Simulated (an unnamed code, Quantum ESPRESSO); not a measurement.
# Pb (Lead): phonons and their coupling to the electrons, part 2 of 4

How strong is the electron-phonon coupling in Pb (Lead)?

Quantum ESPRESSO 7.5; DFT LDA, scalar-relativistic, plane waves, PseudoDojo norm-conserving pseudopotentials.

So far. Step 2 (A probe with smearing): No gap opens on this mesh, so smearing is kept; the start stands at -1.1 GPa. Step 4 (Ground state): The cell stands at -0.062 GPa, close enough for phonons. The relaxed cell has a = 4.880 Å (conventional setting).

## Step 7: Linear response on the mesh

Linear response treats each wavevector in the unit cell, with no supercell; the 4×4×4 mesh fixes the range of the force constants to be had. The change of the potential is kept for the electron-phonon matrix elements.

Contents of ph.in:

```
phonons
 &inputph
    prefix='x',
    outdir='./tmp',
    fildyn='x.dyn',
    tr2_ph=1.0d-18,
    alpha_mix(1)=0.4,
    nmix_ph=8,
    ldisp=.true.,
    nq1=4,
    nq2=4,
    nq3=4,
    electron_phonon='interpolated',
    fildvscf='dvscf',
    el_ph_sigma=0.005,
    el_ph_nsigma=10,
 /
```

Started as:

```
$ OMP_NUM_THREADS=1 mpirun -n 4 ph.x -nk 4 -in ph.in > ph.out
```

Numbers of over 12 decimals in the logs are rounded to 6 here.

The program printed:

```text
[banners, grids, parts of the stress and lines that vanish by symmetry left out]
[banner, memory and clock lines left out]
Program PHONON v.7.5

     ./tmp/x.save/

     IMPORTANT: XC functional enforced from input :
     Exchange-correlation= PW
                           (   1   4   0   0   0   0   0)
     Any further DFT definition will be discarded
     Please, verify this is what you really want

     G-vector sticks info

     Reading collected, re-writing distributed wavefunctions in ./tmp/

     Dynamical matrices for ( 4, 4, 4)  uniform grid of q-points
     (   8 q-points):
       N         xq(1)         xq(2)         xq(3)
       1   0.000000000   0.000000000   0.000000000
       2  -0.250000000   0.250000000  -0.250000000
[...]
Number and degeneracy of irreps per q-point
       N         xq(1)         xq(2)         xq(3)   N irreps
       1   0.000000000   0.000000000   0.000000000       1
        3
       2  -0.250000000   0.250000000  -0.250000000       2
        1   2
[...]
1   2
[...]
1   2
[...]
No degeneracy
[...]
No degeneracy
       7   0.000000000  -1.000000000   0.000000000       2
        1   2
       8  -0.500000000  -1.000000000   0.000000000       2
        1   2

     Saving dvscf to file. Distribute only q points, not irreducible representations.

     Calculation of q =    0.0000000   0.0000000   0.0000000

     phonons

     bravais-lattice index     =            2
     lattice parameter (alat)  =       9.2220  a.u.
     unit-cell volume          =     196.0718 (a.u.)^3
     number of atoms/cell      =            1
     number of atomic types    =            1
     kinetic-energy cut-off    =      56.0000  Ry
     charge density cut-off    =     224.0000  Ry
     convergence threshold     =      1.0E-18
     beta                      =       0.4000
     number of iterations used =            8
     Exchange-correlation= PW
                           (   1   4   0   0   0   0   0)

     celldm(1)=    9.22200  celldm(2)=    0.00000  celldm(3)=    0.00000
     celldm(4)=    0.00000  celldm(5)=    0.00000  celldm(6)=    0.00000

     crystal axes: (cart. coord. in units of alat)
               a(1) = ( -0.5000  0.0000  0.5000 )
               a(2) = (  0.0000  0.5000  0.5000 )
               a(3) = ( -0.5000  0.5000  0.0000 )

     reciprocal axes: (cart. coord. in units 2 pi/alat)
               b(1) = ( -1.0000 -1.0000  1.0000 )
               b(2) = (  1.0000  1.0000  1.0000 )
               b(3) = ( -1.0000  1.0000 -1.0000 )

     Atoms inside the unit cell:

     Cartesian axes

     site n.  atom      mass           positions (alat units)
        1  Pb    207.2000   tau(    1) = (    0.00000    0.00000    0.00000  )

     Computing dynamical matrix for
                    q = (   0.0000000   0.0000000   0.0000000 )

     49 Sym.Ops. (with q -> -q+G )

     G cutoff =  482.5455  (  11017 G-vectors)     FFT grid: ( 32, 32, 32)

     number of k points=   145  Marzari-Vanderbilt smearing, width (Ry)=  0.0200

     PseudoPot. # 1 for Pb read from file:
     ./pseudo/Pb.upf
     Pseudo is Norm-conserving + core correction, Zval = 14.0

     Mode symmetry, O_h (m-3m)  point group:

     Atomic displacements:
     There are    1 irreducible representations

     Representation     1      3 modes -  To be done

     Alpha used in Ewald sum =   2.2000

     Representation #   1 modes #   1   2   3

     Self-consistent Calculation
      iter #   1   av.it.:   8.6
      thresh= 1.000E-02 alpha_mix =  0.400 |ddv_scf|^2 =  4.893E-06
      iter #   2   av.it.:  12.7
      thresh= 2.212E-04 alpha_mix =  0.400 |ddv_scf|^2 =  7.652E-08
[...]
End of self-consistent calculation

     Convergence has been achieved

     Number of q in the star =    1
     List of q in the star:
[...]
Diagonalizing the dynamical matrix

     q = (    0.000000000   0.000000000   0.000000000 )

 **************************************************************************
     freq (    1) =       0.043070 [THz] =       1.436660 [cm-1]
     freq (    2) =       0.043070 [THz] =       1.436660 [cm-1]
     freq (    3) =       0.043070 [THz] =       1.436660 [cm-1]
 **************************************************************************

     Mode symmetry, O_h (m-3m)  point group:

     freq (   1-   3) =          1.4  [cm-1]   --> T_1u G_15  G_4- I
     Electron-phonon interaction  ...

     [... narrower broadenings left out ...]
     Gaussian Broadening:   0.020 Ry, ngauss=   0
     DOS =  3.329185 states/spin/Ry/Unit Cell at Ef= 11.749258 eV
     lambda(    1)=  0.0000   gamma=    0.00 GHz
     lambda(    2)=  0.0000   gamma=    0.00 GHz
     lambda(    3)=  0.0000   gamma=    0.00 GHz
     [... wider broadenings left out ...]

     Number of q in the star =    1
     List of q in the star:
[...]
Calculation of q =   -0.2500000   0.2500000  -0.2500000
     [... set-up and bands at k+q left out ...]

     Mode symmetry, C_3v (3m)   point group:

     Atomic displacements:
     There are    2 irreducible representations

     Representation     1      1 modes -  To be done

[...]
Message from routine init_vloc:
     Interpolation table for Vloc re-allocated

     Alpha used in Ewald sum =   2.2000

     Representation #   1 mode #   1

     Self-consistent Calculation

[...]
[... iterations left out ...]
[...]
End of self-consistent calculation

     Convergence has been achieved

     Representation #   2 modes #   2   3

[...]
[... iterations left out ...]
[...]
Convergence has been achieved

[...]
Diagonalizing the dynamical matrix

     q = (   -0.250000000   0.250000000  -0.250000000 )

[...]
freq (    1) =       0.762564 [THz] =      25.436395 [cm-1]
     freq (    2) =       0.762564 [THz] =      25.436395 [cm-1]
     freq (    3) =       1.797632 [THz] =      59.962551 [cm-1]
[...]
Mode symmetry, C_3v (3m)   point group:

     freq (   1-   2) =         25.4  [cm-1]   --> E    L_3
     freq (   3-   3) =         60.0  [cm-1]   --> A_1  L_1
     Electron-phonon interaction  ...

     [... narrower broadenings left out ...]
     Gaussian Broadening:   0.020 Ry, ngauss=   0
     DOS =  3.329185 states/spin/Ry/Unit Cell at Ef= 11.749258 eV
     lambda(    1)=  0.5694   gamma=    1.05 GHz
     lambda(    2)=  0.5709   gamma=    1.06 GHz
     lambda(    3)=  0.4343   gamma=    4.46 GHz
     [... wider broadenings left out ...]

[...]
[... set-up and bands at k+q left out ...]

     Mode symmetry, D_3d (-3m)  point group:

[...]
Representation #   1 mode #   1

[...]
Convergence has been achieved

     Representation #   2 modes #   2   3

[...]
Convergence has been achieved

[...]
q = (    0.500000000  -0.500000000   0.500000000 )

[...]
freq (    1) =       1.018727 [THz] =      33.981066 [cm-1]
     freq (    2) =       1.018727 [THz] =      33.981066 [cm-1]
     freq (    3) =       2.414768 [THz] =      80.548001 [cm-1]
[...]
Mode symmetry, D_3d (-3m)  point group:

     freq (   1-   2) =         34.0  [cm-1]   --> E_u  L_3'
     freq (   3-   3) =         80.5  [cm-1]   --> A_2u L_2'
[...]
lambda(    1)=  0.3206   gamma=    1.06 GHz
     lambda(    2)=  0.3203   gamma=    1.06 GHz
     lambda(    3)=  0.2138   gamma=    3.96 GHz
[...]
Mode symmetry, C_4v (4mm)  point group:

[...]
Convergence has been achieved

     Representation #   2 modes #   2   3

[...]
Convergence has been achieved

[...]
q = (    0.000000000   0.500000000   0.000000000 )

[...]
freq (    1) =       1.136329 [THz] =      37.903857 [cm-1]
     freq (    2) =       1.136329 [THz] =      37.903857 [cm-1]
     freq (    3) =       1.947636 [THz] =      64.966146 [cm-1]
[...]
Mode symmetry, C_4v (4mm)  point group:

     freq (   1-   2) =         37.9  [cm-1]   --> E    G_5 D_5
     freq (   3-   3) =         65.0  [cm-1]   --> A_1  G_1 D_1
[...]
lambda(    1)=  0.3137   gamma=    1.29 GHz
     lambda(    2)=  0.3145   gamma=    1.29 GHz
     lambda(    3)=  0.3307   gamma=    3.99 GHz
[...]
Mode symmetry, C_s (m)     point group:

[...]
Convergence has been achieved

[...]
Convergence has been achieved

[...]
Convergence has been achieved

[...]
q = (    0.750000000  -0.250000000   0.750000000 )

[...]
freq (    1) =       1.275770 [THz] =      42.555110 [cm-1]
     freq (    2) =       1.660297 [THz] =      55.381534 [cm-1]
     freq (    3) =       2.158878 [THz] =      72.012405 [cm-1]
[...]
Mode symmetry, C_s (m)     point group:

     freq (   1-   1) =         42.6  [cm-1]   --> A''
     freq (   2-   2) =         55.4  [cm-1]   --> A'
     freq (   3-   3) =         72.0  [cm-1]   --> A'
[...]
lambda(    1)=  0.3030   gamma=    1.57 GHz
     lambda(    2)=  0.1490   gamma=    1.31 GHz
     lambda(    3)=  0.3040   gamma=    4.50 GHz
[...]
Mode symmetry, C_2v (mm2)  point group:

[...]
Convergence has been achieved

[...]
Convergence has been achieved

[...]
Convergence has been achieved

[...]
q = (    0.500000000   0.000000000   0.500000000 )

[...]
freq (    1) =       1.105307 [THz] =      36.869084 [cm-1]
     freq (    2) =       1.650269 [THz] =      55.047035 [cm-1]
     freq (    3) =       2.246065 [THz] =      74.920672 [cm-1]
[...]
Mode symmetry, C_2v (mm2)  point group:

     freq (   1-   1) =         36.9  [cm-1]   --> B_1  D_3  S_3
     freq (   2-   2) =         55.0  [cm-1]   --> B_2  D_4  S_4
     freq (   3-   3) =         74.9  [cm-1]   --> A_1  D_1  S_1
[...]
lambda(    1)=  0.3345   gamma=    1.30 GHz
     lambda(    2)=  0.1798   gamma=    1.56 GHz
     lambda(    3)=  0.5059   gamma=    8.11 GHz
[...]
Calculation of q =    0.0000000  -1.0000000   0.0000000
     [... set-up and bands at k+q left out ...]

     Mode symmetry, D_4h(4/mmm) point group:

     Atomic displacements:
     There are    2 irreducible representations

[...]
Alpha used in Ewald sum =   2.2000

     Representation #   1 mode #   1

[...]
Convergence has been achieved

     Representation #   2 modes #   2   3

[...]
Convergence has been achieved

[...]
Diagonalizing the dynamical matrix

     q = (    0.000000000  -1.000000000   0.000000000 )

[...]
freq (    1) =       1.204648 [THz] =      40.182743 [cm-1]
     freq (    2) =       1.204648 [THz] =      40.182743 [cm-1]
     freq (    3) =       2.080988 [THz] =      69.414293 [cm-1]
[...]
Mode symmetry, D_4h(4/mmm) point group:

     freq (   1-   2) =         40.2  [cm-1]   --> E_u  X_5' M_5'
     freq (   3-   3) =         69.4  [cm-1]   --> A_2u X_4' M_4'
     Electron-phonon interaction  ...

     [... narrower broadenings left out ...]
     Gaussian Broadening:   0.020 Ry, ngauss=   0
     DOS =  3.329185 states/spin/Ry/Unit Cell at Ef= 11.749258 eV
     lambda(    1)=  0.3892   gamma=    1.80 GHz
     lambda(    2)=  0.4274   gamma=    1.97 GHz
     lambda(    3)=  0.5400   gamma=    7.43 GHz
     [... wider broadenings left out ...]

[...]
Calculation of q =   -0.5000000  -1.0000000   0.0000000
     [... set-up and bands at k+q left out ...]

     Mode symmetry, D_2d (-42m) point group:

     Atomic displacements:
     There are    2 irreducible representations

     Representation     1      1 modes -  To be done

     Representation     2      2 modes -  To be done

     Alpha used in Ewald sum =   2.2000

     Representation #   1 mode #   1

     Self-consistent Calculation

[...]
[... iterations left out ...]
[...]
End of self-consistent calculation

     Convergence has been achieved

     Representation #   2 modes #   2   3

     Self-consistent Calculation

      iter #   1   av.it.:   9.0
      thresh= 1.000E-02 alpha_mix =  0.400 |ddv_scf|^2 =  6.310E-05

      [... iterations left out ...]
      iter #  10   av.it.:  13.3
      thresh= 4.592E-10 alpha_mix =  0.400 |ddv_scf|^2 =  5.462E-20

     End of self-consistent calculation

     Convergence has been achieved

     Number of q in the star =    6
     List of q in the star:
[...]
Diagonalizing the dynamical matrix

     q = (   -0.500000000  -1.000000000   0.000000000 )

 **************************************************************************
     freq (    1) =       1.716458 [THz] =      57.254888 [cm-1]
     freq (    2) =       1.887155 [THz] =      62.948720 [cm-1]
     freq (    3) =       1.887155 [THz] =      62.948720 [cm-1]
 **************************************************************************

     Mode symmetry, D_2d (-42m) point group:

     freq (   1-   1) =         57.3  [cm-1]   --> B_2  X_3  W_2
     freq (   2-   3) =         62.9  [cm-1]   --> E    X_5  W_3
     Electron-phonon interaction  ...

     [... narrower broadenings left out ...]
     Gaussian Broadening:   0.020 Ry, ngauss=   0
     DOS =  3.329185 states/spin/Ry/Unit Cell at Ef= 11.749258 eV
     lambda(    1)=  0.2701   gamma=    2.53 GHz
     lambda(    2)=  0.4265   gamma=    4.83 GHz
     lambda(    3)=  0.4257   gamma=    4.82 GHz
     [... wider broadenings left out ...]

     Number of q in the star =    6
     List of q in the star:
[...]
5  -1.000000000  -0.500000000   0.000000000
          6   0.000000000  -0.500000000  -1.000000000


[key lines of the parts left out:]
the Fermi energy is    11.7387 ev
```

Read from the output:

| Property | Result |
| --- | --- |
| largest acoustic frequency at the zone centre before the sum rule | 1.44 cm⁻¹ |
| lowest mode on the q mesh (acoustic ones at the zone centre apart) | 25.44 cm⁻¹ |

Frequencies (cm⁻¹) at each irreducible wavevector; negative means imaginary. Frequencies by wavevector:

```
  q (fractions)  star  mode 1  mode 2  mode 3
          0 0 0     1    1.44    1.44    1.44
       0 0 0.25     8   25.44   25.44   59.96
       0 0 -0.5     4   33.98   33.98   80.55
    0 0.25 0.25     6    37.9    37.9   64.97
    0 0.25 -0.5    24   42.56   55.38   72.01
   0 0.25 -0.25    12   36.87   55.05   74.92
    0 -0.5 -0.5     3   40.18   40.18   69.41
0.25 -0.5 -0.25     6   57.25   62.95   62.95
```

Couplings of single modes at a Gaussian broadening of 0.02 Ry, as ph.x prints them; it sets λ to zero for modes under 20 cm⁻¹. Mode couplings:

```
  q (fractions)  mode  frequency (cm⁻¹)       λ  linewidth γ (GHz)
       0 0 0.25     1             25.44  0.5694               1.05
       0 0 0.25     2             25.44  0.5709               1.06
       0 0 0.25     3             59.96  0.4343               4.46
       0 0 -0.5     1             33.98  0.3206               1.06
       0 0 -0.5     2             33.98  0.3203               1.06
       0 0 -0.5     3             80.55  0.2138               3.96
    0 0.25 0.25     1              37.9  0.3137               1.29
    0 0.25 0.25     2              37.9  0.3145               1.29
    0 0.25 0.25     3             64.97  0.3307               3.99
    0 0.25 -0.5     1             42.56   0.303               1.57
    0 0.25 -0.5     2             55.38   0.149               1.31
    0 0.25 -0.5     3             72.01   0.304                4.5
   0 0.25 -0.25     1             36.87  0.3345                1.3
   0 0.25 -0.25     2             55.05  0.1798               1.56
   0 0.25 -0.25     3             74.92  0.5059               8.11
    0 -0.5 -0.5     1             40.18  0.3892                1.8
    0 -0.5 -0.5     2             40.18  0.4274               1.97
    0 -0.5 -0.5     3             69.41    0.54               7.43
0.25 -0.5 -0.25     1             57.25  0.2701               2.53
0.25 -0.5 -0.25     2             62.95  0.4265               4.83
0.25 -0.5 -0.25     3             62.95  0.4257               4.82
```

The acoustic modes at Γ come out as far as 1.4 cm⁻¹ from zero, where they should vanish, a small numerical error.

## Step 8: Fourier transform to real space

The dynamical matrices of the mesh are Fourier-transformed to force constants in real space.

Contents of q2r.in:

```
 &input
    fildyn='x.dyn',
    zasr='crystal',
    flfrc='x.fc',
    la2F=.true.,
 /
```

Started as:

```
$ q2r.x < q2r.in > q2r.out
```

The program printed:

```text
[banners, grids, parts of the stress and lines that vanish by symmetry left out]
[banner, memory and clock lines left out]
Program Q2R v.7.5

  reading grid info from file x.dyn0

  reading force constants from file x.dyn1
  Dielectric Tensor not found
  nqs=            1
 q=   0.00000000  0.00000000  0.00000000
  reading force constants from file x.dyn2
  nqs=            8
 q=  -0.25000000  0.25000000 -0.25000000
[...]
reading force constants from file x.dyn7
  nqs=            3
[...]
reading force constants from file x.dyn8
  nqs=            6
[...]
q=  -1.00000000 -0.50000000  0.00000000
 q=   0.00000000 -0.50000000 -1.00000000

      q-space grid ok, #points =   64

      fft-check success (sum of imaginary terms < 10^-12)

   Preparing gamma for a2F

 Broadening =      0.005
      q-space grid ok, #points =   64

      fft-check success (sum of imaginary terms < 10^-12)

 Broadening =      0.010
[...]
Broadening =      0.045
      q-space grid ok, #points =   64

      fft-check success (sum of imaginary terms < 10^-12)

 Broadening =      0.050
      q-space grid ok, #points =   64

      fft-check success (sum of imaginary terms < 10^-12)
```

## Step 9: Interpolated phonon bands

From the force constants any wavevector is cheap; points of the mesh come back as solved, but for the sum rule and, in polar crystals, the LO-TO term at Γ; the rest is interpolation.

Contents of matdyn.in:

```
 &input
    asr='crystal',
    flfrc='x.fc',
    flfrq='x.freq',
    flvec='x.modes',
    q_in_band_form=.true.,
    q_in_cryst_coord=.true.,
 /
8
  0.0000000   0.0000000   0.0000000  12  ! GAMMA
  0.0000000   0.5000000   0.5000000  12  ! X
  0.0000000   0.6250000   0.3750000   1  ! U
 -0.3750000   0.3750000  -0.0000000  12  ! K
  0.0000000   0.0000000   0.0000000  12  ! GAMMA
  0.0000000   0.5000000   0.0000000  12  ! L
 -0.2500000   0.5000000   0.2500000  12  ! W
  0.0000000   0.5000000   0.5000000   1  ! X
```

Started as:

```
$ matdyn.x -in matdyn.in > matdyn.out
```

The program printed:

```text
[banner, memory and clock lines left out]
Program MATDYN v.7.5

 mass for atomic type   1 not given; uses mass from file x.fc
 Norm of the difference between old and new effective charges:    0.000000

 Norm of the difference between old and new force-constants:   7.00831e-06

     Message from routine matdyn:
     Z* not found in file x.fc, TO-LO splitting at q=0 will be absent!
     Message from routine matdyn:
     Z* not found in file x.fc, TO-LO splitting at q=0 will be absent!

Note: The following floating-point exceptions are signalling: IEEE_UNDERFLOW_FLAG
```

Numbers from this step:

```
lowest frequency on the path      : 0 cm⁻¹
mean frequency                    : 52.2 cm⁻¹
Debye temperature (second moment) : 101 K
logarithmic mean frequency        : 49.5 cm⁻¹
```

Matdyn.x, sum rule crystal. The phonon branches at the labelled points (cm⁻¹):

```
    point  branch 1  branch 2  branch 3
        Γ         0         0         0
        X        40        40        69
        U        44        61        69
jump to K        44        61        69
        Γ         0         0         0
        L        34        34        80
        W        57        63        63
        X        40        40        69
```

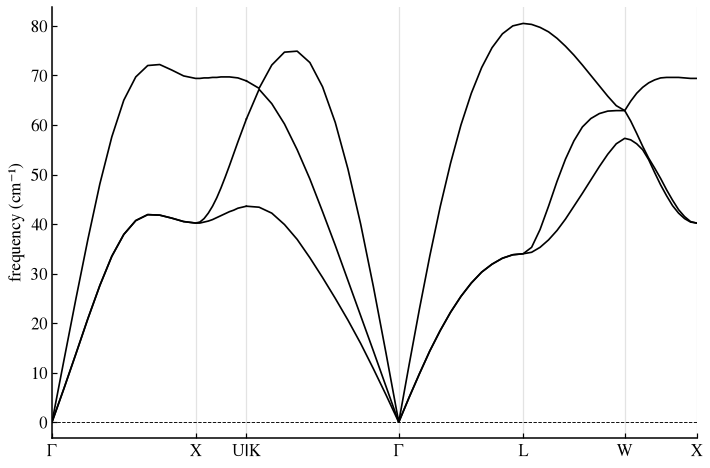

Phonon branches along the path.

Lowest modes at the softest wavevector of the mesh; phase exp(i q.(R + tau)). Modes at q = (0.000, 0.250, 0.000):

```
mode  frequency (cm⁻¹)
   1              25.4
   2              25.4
   3              60.0
```

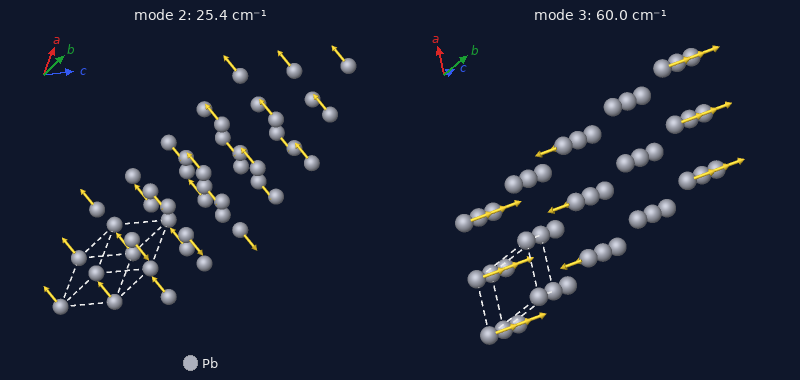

Displacement patterns of modes 2 and 3 at q = (0.000, 0.250, 0.000); arrows are exaggerated. 2×4×2 cells are drawn. The axes are those of the cell as run, not the conventional ones. Some periodic images of atoms are drawn too.

Force constants by pair (phonopy on the run's constants); pairs near half the supercell's span include their periodic images. Pair force constants, by row:

```
atom  neighbour  distance (Å)  third of the trace (eV/Å²)  along the pair's line (eV/Å²)
 Pb1     itself             0                       2.261                              –
 Pb1         Pb         3.451                     -0.1467                        -0.5976
 Pb1         Pb          4.88                     -0.0574                         -0.153
 Pb1         Pb         5.977                     7.00e-4                        -0.0146
 Pb1         Pb         6.901                     -0.0685                        -0.1447
```

Harmonic mean-square displacement, third of the trace. Mean-square displacements:

```
T (K)  Pb1 U_eq (Å²)
    0        0.00176
  100        0.00657
  300         0.0192
  600        0.03829
```

Mode patterns, pair constants, displacements and means over the zone were worked out by phonopy from the force constants of q2r.x.

All branches are real along the path.

[end of part 2 of 4]

[Host names and launcher messages were left out of these logs when they were recorded.]

[Logs are printed without paths, hosts, clocks, repeated set-up lines and the standing remarks that a program may print on its own settings, such as how far it seeks lower states.]

[Hosts, paths, dates, database ids (printed as entryN), source tags and the programs' standing remarks are cut or masked in the printed files.]
